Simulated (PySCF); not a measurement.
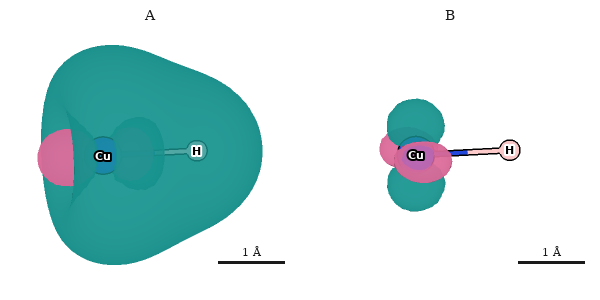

Figure 1: CuH. Two frontier orbitals, each drawn at the value that holds 80 % of its norm (teal and pink are the two phases), in no order; of a degenerate pair one member is drawn.

Computed with PBE0/def2-TZVPPD, non-relativistic Hamiltonian with scalar-relativistic core potentials where named, at a bond length of 1.483 Å in PySCF 2.14.0.

Question: Name the orbitals and rank them from lowest to highest energy.

Answer: Orbital B: δ, occupied, −7.87 eV; almost wholly on Cu.
Orbital A: σ, occupied, −6.65 eV; mainly on Cu (90 %).
